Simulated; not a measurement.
# Single-point calculation of SiH2OF2 (charge +1)

The run: single-point calculation of SiH2OF2, charge +1, multiplicity 2. Method and program: MP2/6-311+G**, UHF.

The geometry is that of the parent species in another charge or spin state. The geometry comes from this level: PBE0-D4/def2-TZVP.

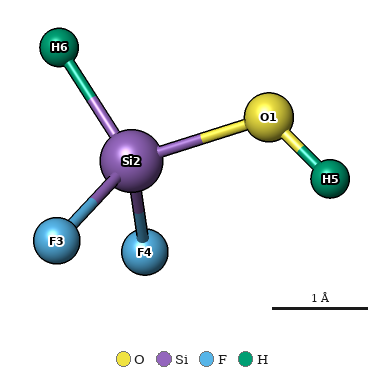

Figure 1. The structure (ball-and-stick view, seen at a tilt; atoms are numbered from 1 in the order of the input).

### Input
```yaml
crystal:
  periodic: [false, false, false]
  atoms:
    - {symbol: O, position_ang: [0.027700, 1.137900, -0.556400]}
    - {symbol: Si, position_ang: [0.121400, -0.236200, 0.285200]}
    - {symbol: F, position_ang: [0.731800, -1.405100, -0.592400]}
    - {symbol: F, position_ang: [-1.315500, -0.739700, 0.722100]}
    - {symbol: H, position_ang: [-0.477400, 1.183000, -1.369500]}
    - {symbol: H, position_ang: [0.954100, -0.003800, 1.464900]}
basis:
  gaussian: {orbitals: 6-311+G_st__st_-spherical.json}
total_charge: 1
magnetization: {spin_polarized: true, initial_magnetization: 1}
correlation: {method: mp2, frozen_orbitals: {F: 1, H: 0, O: 1, Si: 5}}
accuracy: high
```

Launch command:
```bash
dft run in.yaml --threads 1 --pin off --max-ram 3480MiB --events-out events.jsonl --progress --plain --runs-dir runs
```

### What the program printed
```
Functional definition: HF
  name "HF"
  exchange = exact_x
  correlation = 0
1985 factors; integrals over basis functions are off by at most 7.6e-9 eV
mean field evaluation 1: about -15327.5803 eV, gradient 5.2e1 eV
mean field evaluation 2: about -15327.5852 eV, gradient 5.2e1 eV
mean field evaluation 4: about -15336.3685 eV, gradient 3.1e0 eV
mean field evaluation 8: about -15336.5008 eV, gradient 2.5e-1 eV
mean field evaluation 16: about -15338.0952 eV, gradient 8.5e-2 eV
mean field evaluation 32: about -15335.0747 eV, gradient 5.8e-1 eV
mean field -15338.09528219 eV, -563.6646050860 hartree, gradient 1.9e-8 eV, S^2 0.755848; 7 other end points of the search recorded, 0 dependent functions left out
8 core orbitals not correlated: weight in the atoms' cores, before any rotation towards them, 1.000 or more for the frozen orbitals, at most 0.000 for the correlated occupied ones
reference -15338.09528219 eV, -563.6646050860 hartree; 13, 12 occupied and 87, 88 virtual orbitals, 1985 factors
second order -17.96749860 eV of doubles, -0.00000000 eV of singles
Total energy: -15356.06278078 eV, -564.3248984806 hartree
```

### Results in brief

```json
{"quantity": "outcome", "value": "converged"}
{"quantity": "total energy", "value": "−564.324898 hartree"}
{"quantity": "SCF energy", "value": "−563.664605 hartree"}
{"quantity": "MP2 energy", "value": "−564.324898 hartree"}
{"quantity": "correlation energy", "value": "−0.660293 hartree"}
{"quantity": "basis functions", "value": "108"}
{"quantity": "⟨S²⟩", "value": "0.756"}
{"quantity": "SCF solution under orbital rotations", "value": "stable"}
{"quantity": "hardware", "value": "1 thread of Arm Neoverse V2, 24 GiB of memory available, shared host"}
{"quantity": "wall time", "value": "13 s"}
{"quantity": "peak memory", "value": "0.36 GiB"}
```
